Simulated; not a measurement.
# The pair Cl···CH₃F, charge −1: a pair, distance and angle, part 2 of 2

How does the energy of the pair Cl···CH₃F, charge −1 change over two coordinates at once? A grid of runs gives the map.

RHF-MP2, frozen core/def2-TZVPD. The steps go on from the part before.

**8. Grid point distance C2···Cl1 = 2.701 Å, turn of Cl1 about C2 = −90.0°**

Contents of input.yaml:

```yaml
crystal:
  periodic: [false, false, false]
  atoms:
    - { symbol: Cl, position_ang: [-2.409775, 1.260751, 0.353105] }
    - { symbol: C, position_ang: [-0.038339, -0.026626, 0.472912] }
    - { symbol: F, position_ang: [-0.152743, -0.106179, 1.883367] }
    - { symbol: H, position_ang: [0.988652, 0.213414, 0.217167] }
    - { symbol: H, position_ang: [-0.703802, 0.750109, 0.110168] }
    - { symbol: H, position_ang: [-0.314901, -0.984313, 0.043862] }
total_charge: -1
basis:
  gaussian: { orbitals: def2-TZVPD }
hamiltonian:
  xc: hf
output:
  forces: true
correlation:
  method: mp2
```

Started as:

```bash
$ dft run input.yaml --threads 1 --pin off --max-ram 2560MiB --backend cpu --events-out ev --progress --plain --runs-dir out
```

The log of the run:

```text
Warning: RAYON_NUM_THREADS=1 ignored (pool sized by the plan → 1); use --threads N
Engine: dft, aarch64-unknown-linux-gnu
Functional definition: HF
  exchange = exact_x
  correlation = 0
991 factors; integrals over basis functions are off by at most 9.0e-4 eV
mean field evaluation 1: about -16288.1462 eV, gradient 2.4e1 eV
mean field evaluation 2: about -16288.1843 eV, gradient 2.4e1 eV
mean field evaluation 4: about -16289.5995 eV, gradient 2.4e0 eV
mean field evaluation 8: about -16289.6208 eV, gradient 2.1e-1 eV
mean field -16289.62099986 eV, -598.6325302433 hartree, gradient 4.9e-6 eV, S^2 0.000000; 0 other end points of the search recorded, 0 dependent functions left out
7 core orbitals not correlated: weight in the atoms' cores, before any rotation towards them, 1.000 or more for the frozen orbitals, at most 0.000 for the correlated occupied ones
reference -16289.62099986 eV, -598.6325302433 hartree; 11, 11 occupied and 132, 132 virtual orbitals, 991 factors
second order -17.48165700 eV of doubles, -0.00000000 eV of singles
the calculation of the forces begins
mean field evaluation 16: about -16289.6210 eV, gradient 4.9e-6 eV
Total energy: -16307.10265687 eV, -599.2749692887 hartree
Atom 0 at    -2.409775     1.260751     0.353105 Å, force    -2.610392     1.181474    -0.040735 eV/Å
Atom 1 at    -0.038339    -0.026626     0.472912 Å, force     1.267104    -0.358800     0.312272 eV/Å
Atom 2 at    -0.152743    -0.106179     1.883367 Å, force     0.261317    -0.065674    -0.587855 eV/Å
Atom 3 at     0.988652     0.213414     0.217167 Å, force     0.604789    -0.201766     0.228691 eV/Å
Atom 4 at    -0.703802     0.750109     0.110168 Å, force     0.563441    -0.339451     0.039113 eV/Å
Atom 5 at    -0.314901    -0.984313     0.043862 Å, force    -0.086260    -0.215784     0.048515 eV/Å
Dipole moment:     0.925071    -0.498201    -0.014111 e Å
```

Run time: 6.3 s. Hardware: 1 thread of Arm Neoverse V2, shared host; peak memory 0.35 GiB.

Energy on the map's scale: 50.5 kJ/mol.

**9. Energy over the grid**

225 points were computed. Energies in kJ/mol, from the ion and the molecule far apart, frozen as in the relaxed pair, each in its own basis (no counterpoise correction):

| turn of Cl1 about C2 (°) ↓, distance C2···Cl1 (Å) → | 2.701 | 2.751 | 2.833 | 2.933 | 3.048 | 3.174 | 3.312 | 3.459 | 3.615 | 3.779 | 3.950 | 4.128 | 4.313 | 4.504 | 4.701 |
| --- | --- | --- | --- | --- | --- | --- | --- | --- | --- | --- | --- | --- | --- | --- | --- |
| 90.0 | 31.1 | 22.3 | 10.8 | 0.7 | −7.1 | −12.3 | −15.3 | −16.6 | −16.6 | −15.8 | −14.5 | −13.0 | −11.5 | −10.1 | −8.8 |
| 77.1 | 32.2 | 22.2 | 8.9 | −2.8 | −11.8 | −17.8 | −21.4 | −22.9 | −22.9 | −22.0 | −20.5 | −18.8 | −16.9 | −15.2 | −13.5 |
| 64.3 | 31.0 | 20.3 | 6.2 | −6.3 | −15.9 | −22.3 | −26.1 | −27.6 | −27.6 | −26.6 | −25.0 | −23.0 | −21.0 | −19.0 | −17.1 |
| 51.4 | 22.9 | 12.8 | −0.5 | −12.1 | −21.0 | −26.9 | −30.3 | −31.5 | −31.2 | −30.0 | −28.1 | −26.0 | −23.8 | −21.7 | −19.7 |
| 38.6 | 9.0 | 0.5 | −10.5 | −20.1 | −27.3 | −31.9 | −34.2 | −34.7 | −33.9 | −32.3 | −30.2 | −27.9 | −25.6 | −23.4 | −21.4 |
| 25.7 | −6.1 | −12.7 | −21.1 | −28.3 | −33.5 | −36.4 | −37.5 | −37.2 | −35.8 | −33.8 | −31.5 | −29.1 | −26.7 | −24.4 | −22.3 |
| 12.9 | −17.5 | −22.7 | −29.2 | −34.5 | −38.0 | −39.7 | −39.9 | −38.8 | −37.0 | −34.7 | −32.2 | −29.7 | −27.2 | −24.9 | −22.8 |
| 0.0 | −21.8 | −26.5 | −32.2 | −36.8 | −39.8 | −41.0 | −40.7 | −39.4 | −37.4 | −35.0 | −32.4 | −29.8 | −27.4 | −25.1 | −22.9 |
| −12.9 | −17.3 | −22.5 | −29.0 | −34.4 | −38.0 | −39.7 | −39.9 | −38.9 | −37.1 | −34.8 | −32.2 | −29.7 | −27.3 | −25.0 | −22.8 |
| −25.7 | −3.9 | −10.9 | −19.9 | −27.6 | −33.2 | −36.4 | −37.7 | −37.5 | −36.2 | −34.2 | −31.9 | −29.4 | −27.0 | −24.7 | −22.6 |
| −38.6 | 16.5 | 6.5 | −6.5 | −17.8 | −26.4 | −31.8 | −34.7 | −35.6 | −35.0 | −33.4 | −31.3 | −28.9 | −26.5 | −24.2 | −22.0 |
| −51.4 | 38.5 | 25.3 | 8.0 | −7.3 | −19.1 | −26.9 | −31.4 | −33.3 | −33.3 | −32.1 | −30.1 | −27.9 | −25.5 | −23.1 | −20.9 |
| −64.3 | 53.8 | 38.5 | 18.5 | 0.7 | −13.0 | −22.3 | −27.8 | −30.3 | −30.7 | −29.7 | −27.9 | −25.6 | −23.3 | −21.0 | −18.8 |
| −77.1 | 56.4 | 41.5 | 21.8 | 4.5 | −9.0 | −18.0 | −23.4 | −25.8 | −26.3 | −25.4 | −23.7 | −21.7 | −19.5 | −17.4 | −15.4 |
| −90.0 | 50.5 | 37.8 | 21.2 | 6.4 | −5.0 | −12.6 | −17.2 | −19.2 | −19.6 | −18.8 | −17.4 | −15.7 | −13.9 | −12.1 | −10.5 |

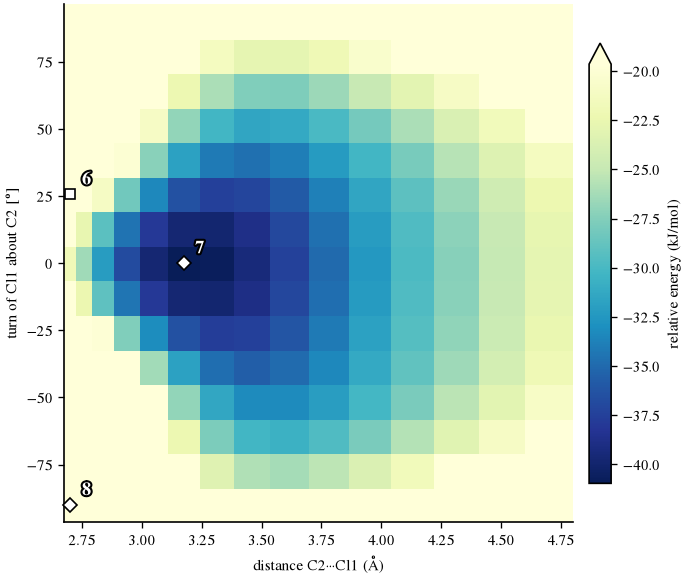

The map; numbers mark the steps of this session that print a point's run. Drawn: one coloured cell a grid point, one colour for all values above the top of the scale.

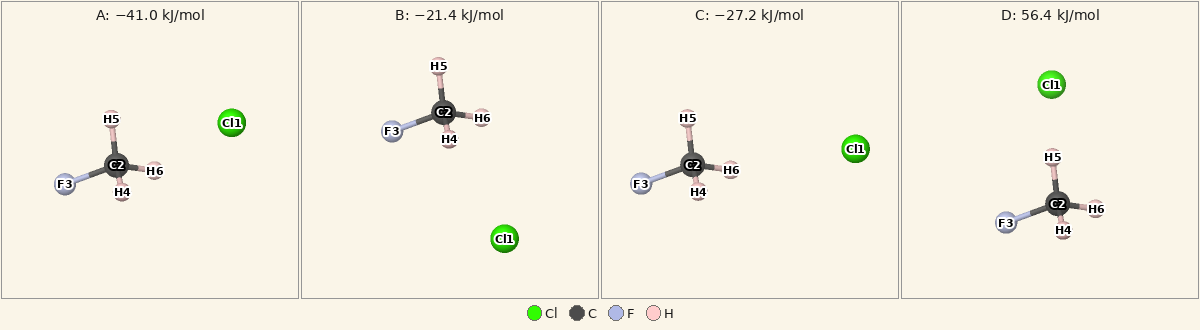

Structures on the grid, at one scale: A at distance C2···Cl1 = 3.174 Å, turn of Cl1 about C2 = 0.0°; B at distance C2···Cl1 = 3.312 Å, turn of Cl1 about C2 = 77.1°; C at distance C2···Cl1 = 4.313 Å, turn of Cl1 about C2 = 12.9°; D at distance C2···Cl1 = 2.701 Å, turn of Cl1 about C2 = −77.1°.

On the same grid, largest force on an atom (eV/Å):

```csv
"turn of Cl1 about C2 (°) ↓, distance C2···Cl1 (Å) →",2.701,2.751,2.833,2.933,3.048,3.174,3.312,3.459,3.615,3.779,3.950,4.128,4.313,4.504,4.701
90.0,1.98,1.67,1.26,0.87,0.82,0.83,0.85,0.86,0.87,0.88,0.90,0.91,0.91,0.92,0.93
77.1,2.27,1.92,1.45,1.01,0.65,0.61,0.64,0.67,0.69,0.72,0.74,0.76,0.78,0.80,0.82
64.3,2.42,2.04,1.54,1.07,0.69,0.43,0.47,0.51,0.54,0.58,0.61,0.64,0.67,0.70,0.72
51.4,2.29,1.93,1.45,1.01,0.64,0.38,0.36,0.38,0.43,0.47,0.51,0.55,0.58,0.61,0.64
38.6,1.93,1.63,1.21,0.83,0.51,0.33,0.32,0.31,0.34,0.39,0.43,0.47,0.51,0.55,0.58
25.7,1.51,1.26,0.92,0.61,0.36,0.26,0.25,0.24,0.27,0.33,0.38,0.42,0.47,0.51,0.54
12.9,1.18,0.97,0.69,0.44,0.23,0.15,0.14,0.17,0.23,0.29,0.34,0.39,0.44,0.48,0.52
0.0,1.06,0.86,0.60,0.37,0.17,0.03,0.06,0.14,0.21,0.27,0.33,0.38,0.43,0.48,0.51
−12.9,1.19,0.98,0.70,0.44,0.23,0.17,0.16,0.17,0.23,0.29,0.34,0.39,0.44,0.48,0.52
−25.7,1.62,1.35,0.99,0.66,0.38,0.33,0.31,0.29,0.28,0.33,0.38,0.42,0.47,0.51,0.54
−38.6,2.28,1.92,1.43,0.98,0.61,0.43,0.41,0.39,0.38,0.38,0.43,0.47,0.51,0.55,0.58
−51.4,3.00,2.53,1.90,1.32,0.84,0.48,0.44,0.43,0.43,0.45,0.50,0.54,0.57,0.61,0.64
−64.3,3.46,2.92,2.20,1.53,0.98,0.57,0.44,0.47,0.51,0.55,0.59,0.63,0.66,0.68,0.71
−77.1,3.38,2.85,2.15,1.50,0.96,0.56,0.58,0.62,0.66,0.69,0.72,0.74,0.77,0.79,0.81
−90.0,2.87,2.42,1.82,1.27,0.81,0.77,0.80,0.82,0.84,0.86,0.88,0.89,0.90,0.91,0.92
```

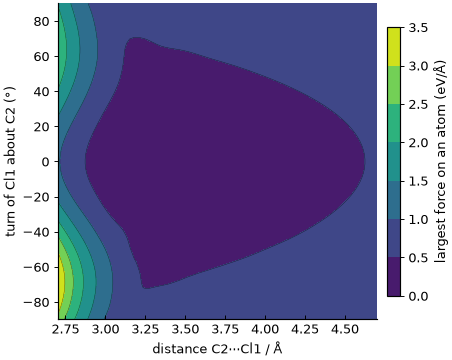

The largest force on an atom over the grid. The picture shows filled contours. Between grid points the surface is interpolated.

**10. What came out**

The summary covers parts 1 to 2.

| quantity | value |
| --- | --- |
| lowest point | distance C2···Cl1 = 3.174 Å, turn of Cl1 about C2 = 0.0°, −41.0 kJ/mol |
| highest computed point | distance C2···Cl1 = 2.701 Å, turn of Cl1 about C2 = −77.1°, 97.4 kJ/mol above the lowest |
| largest force on an atom (eV/Å) | 0.03 at distance C2···Cl1 = 3.174 Å, turn of Cl1 about C2 = 0.0° to 3.46 at distance C2···Cl1 = 2.701 Å, turn of Cl1 about C2 = −64.3°; 0.03 at the lowest point |
| time for the whole task | 24 min on 1 thread, shared host |

In words: The lowest computed point is at distance C2···Cl1 = 3.174 Å, turn of Cl1 about C2 = 0.0°, −41.0 kJ/mol from the ion and the molecule far apart, frozen as in the relaxed pair, each in its own basis (no counterpoise correction). The grid is coarse, so the lowest point of the scanned range may lie between grid points; coordinates that were held can hide deeper minima. The grid shows no well of another kind. The highest computed point, distance C2···Cl1 = 2.701 Å, turn of Cl1 about C2 = −77.1°, lies 97.4 kJ/mol above the lowest. Round the minimum the two coordinates are nearly uncoupled. No counterpoise correction was made, so wells between separate parts tend to come out somewhat too deep.
